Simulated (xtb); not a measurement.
# C3H12BGe− (SMILES C[B-](C)(C)[GeH3]): GFN1-xTB

Aim: the energy change on altering one bond length of C3H12BGe− at GFN1-xTB, from 2 runs. 

Program for the calculation: xtb 6.7.1.

1 further run of the same task is left out (it didn't finish).

## 1. The system as given

C3H12BGe−: 17 atoms, total charge -1, spin state singlet. As SMILES, `C[B-](C)(C)[GeH3]`. Geometry: a GFN2-xTB relaxation, a rough one for these elements and not checked as a minimum.

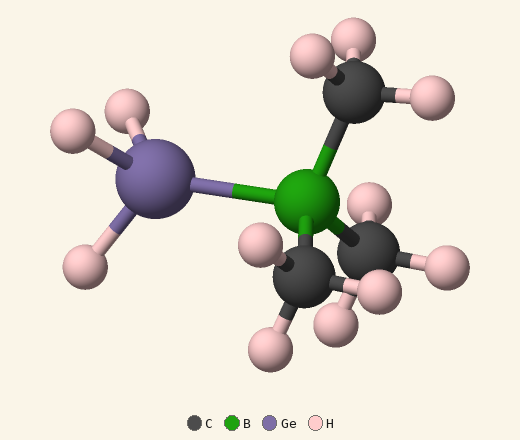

Viewed from a chosen angle; carbon dark grey, boron green, germanium purple, hydrogen pink.

## 2. Energy and gradient at GFN1-xTB

Contents of .CHRG:

```
-1
```

Contents of .UHF:

```
0
```

Contents of start.xyz:

```xyz
17

C     -0.22887000     1.14013000    -1.26592000
B      0.09618000    -0.05913000    -0.20553000
C      1.70527000    -0.23009000     0.01746000
C     -0.58583000    -1.46558000    -0.68004000
Ge    -0.77034000     0.48026000     1.66903000
H      0.19656000     2.09551000    -0.94874000
H      0.17736000     0.92912000    -2.25909000
H     -1.30288000     1.29807000    -1.39221000
H      1.93847000    -1.00975000     0.74703000
H      2.16962000     0.69086000     0.37878000
H      2.22101000    -0.50035000    -0.90835000
H     -1.66820000    -1.37710000    -0.80232000
H     -0.41319000    -2.26946000     0.03990000
H     -0.18809000    -1.81087000    -1.63849000
H     -2.30476000     0.73198000     1.85645000
H     -0.67093000    -0.42196000     2.94436000
H     -0.37138000     1.77837000     2.44767000
```

Run with:

```bash
$ xtb start.xyz --grad --gfn 1 | tee start.out
```

Output (excerpt; [...] marks lines left out):

```text
* xtb version 6.7.1
[...]
          :  # basis functions                  50          :
[...]
          :  # electrons                        32          :
[...]
          :  Hamiltonian                  GFN1-xTB          :
[...]
          :  net charge                         -1          :
          :  unpaired electrons                  0          :
[...]
   *** convergence criteria satisfied after 13 iterations ***
[...]
         ::                     SUMMARY                     ::
         :::::::::::::::::::::::::::::::::::::::::::::::::::::
         :: total energy             -16.179211994558 Eh    ::
         :: gradient norm              0.058352391794 Eh/a0 ::
         :: HOMO-LUMO gap              5.773706118792 eV    ::
         ::.................................................::
         :: SCC energy               -16.367399757309 Eh    ::
         :: -> electrostatic           0.085567830549 Eh    ::
         :: repulsion energy           0.194577295652 Eh    ::
         :: dispersion energy         -0.006389532901 Eh    ::
         :: halogen bond corr.         0.000000000000 Eh    ::
         :: add. restraining           0.000000000000 Eh    ::
         :: total charge              -1.000000000000 e     ::
         :::::::::::::::::::::::::::::::::::::::::::::::::::::
[...]
        16        2.0000           -0.2517197              -6.8496 (HOMO)
        17                         -0.0395399              -1.0759 (LUMO)
[...]
     #   Z sym  total        # sym  WBO       # sym  WBO       # sym  WBO
 ---------------------------------------------------------------------------
     1   6 C    3.948 --     7 H    0.986     6 H    0.974     8 H    0.973
                             2 B    0.938
     2   5 B    3.631 --     3 C    0.938     1 C    0.938     4 C    0.938
                             5 Ge   0.744
     3   6 C    3.948 --    11 H    0.986     9 H    0.974    10 H    0.973
                             2 B    0.938
     4   6 C    3.948 --    14 H    0.986    12 H    0.973    13 H    0.973
                             2 B    0.938
     5  32 Ge   3.842 --    17 H    0.956    16 H    0.956    15 H    0.956
                             2 B    0.744
     6   1 H    1.007 --     1 C    0.974
     7   1 H    1.006 --     1 C    0.986
     8   1 H    1.007 --     1 C    0.973
[...]
          | TOTAL ENERGY              -16.179211994558 Eh   |
          | GRADIENT NORM               0.058352391794 Eh/α |
          | HOMO-LUMO GAP               5.773706118792 eV   |
           -------------------------------------------------
[...]
```

Standard error:

```text
normal termination of xtb
```

Wall time 0.033 s (1 thread of Intel Xeon 6975P-C (Granite Rapids), shared host).

## 3. The distorted shape at the same level

.CHRG is that of step 2.

.UHF is that of step 2.

Contents of coord:

```
$coord
     -0.658656481834      1.418683542171     -2.833623536889  c
     -0.044401005024     -0.847589410048     -0.829776851597  b
      2.996338404850     -1.170656988314     -0.408386823067  c
     -1.333213119280     -3.505394718028     -1.726470794993  c
     -1.681886486535      0.171709964314      2.712628152581  ge
      0.145289703366      3.224090087116     -2.234240204680  h
      0.109006961773      1.019932432614     -4.710442832084  h
     -2.688241236943      1.717146886294     -3.072277049168  h
      3.437022537113     -2.644000858640      0.970300665676  h
      3.873832730820      0.569686286160      0.274409020283  h
      3.970945756364     -1.681374370755     -2.157914166507  h
     -3.378595984791     -3.338191750521     -1.957546505512  h
     -1.006970801125     -5.024507755092     -0.365981368830  h
     -0.581593450472     -4.157898251600     -3.537678799141  h
     -4.581520046683      0.647391824405      3.066800622859  h
     -1.494028812486     -1.533238739846      5.122652571100  h
     -0.701806488164      3.360632248251      4.625425943463  h
$end
```

Run with:

```bash
$ xtb coord --grad --gfn 1 -P 1 > coord.out
```

Output (excerpt; [...] marks lines left out):

```text
* xtb version 6.7.1
[...]
          :  # basis functions                  50          :
[...]
          :  # electrons                        32          :
[...]
          :  Hamiltonian                  GFN1-xTB          :
[...]
          :  net charge                         -1          :
          :  unpaired electrons                  0          :
[...]
   *** convergence criteria satisfied after 12 iterations ***
[...]
         ::                     SUMMARY                     ::
         :::::::::::::::::::::::::::::::::::::::::::::::::::::
         :: total energy             -16.144580083556 Eh    ::
         :: gradient norm              0.076801809810 Eh/a0 ::
         :: HOMO-LUMO gap              4.527454233805 eV    ::
         ::.................................................::
         :: SCC energy               -16.328204987160 Eh    ::
         :: -> electrostatic           0.091915779533 Eh    ::
         :: repulsion energy           0.190321197711 Eh    ::
         :: dispersion energy         -0.006696294106 Eh    ::
         :: halogen bond corr.         0.000000000000 Eh    ::
         :: add. restraining           0.000000000000 Eh    ::
         :: total charge              -1.000000000000 e     ::
         :::::::::::::::::::::::::::::::::::::::::::::::::::::
[...]
        16        2.0000           -0.2438737              -6.6361 (HOMO)
        17                         -0.0774929              -2.1087 (LUMO)
[...]
          | TOTAL ENERGY              -16.144580083556 Eh   |
          | GRADIENT NORM               0.076801809810 Eh/α |
          | HOMO-LUMO GAP               4.527454233805 eV   |
           -------------------------------------------------
[...]
```

Standard error:

```text
normal termination of xtb
```

It took 0.033 s on 1 thread of Intel Xeon 6975P-C (Granite Rapids), shared host.

## 4. Results

Level: GFN1-xTB.

| quantity | value |
| --- | --- |
| first shape: total energy | -16.17921 Eh |
| first shape: HOMO energy | -6.85 eV |
| first shape: LUMO energy | -1.08 eV |
| first shape: HOMO–LUMO gap | 5.77 eV |
| first shape: dispersion energy | -16.78 kJ/mol |
| first shape: largest force on an atom | 2.494 eV/Å |
| distorted shape: total energy | -16.14458 Eh |
| distorted shape: HOMO energy | -6.64 eV |
| distorted shape: LUMO energy | -2.11 eV |
| distorted shape: HOMO–LUMO gap | 4.53 eV |
| distorted shape: dispersion energy | -17.58 kJ/mol |
| distorted shape: largest force on an atom | 2.891 eV/Å |
| energy change with the Ge5–H17 bond stretched from 1.565 to 2.035 Å | 0.942 eV |

In words: With the Ge5–H17 bond stretched from 1.565 to 2.035 Å the energy rises by 0.94 eV (21.7 kcal/mol). The first shape isn't relaxed at this level, so the change isn't measured from a minimum. The largest force (first shape) is 2.49 eV/Å: the shape isn't a stationary point for this species at this level. Mulliken charges (first shape) run from -0.34 on Ge5 to +0.06 on B2. Mulliken charges (distorted shape) run from -0.17 on H17 to +0.04 on B2.
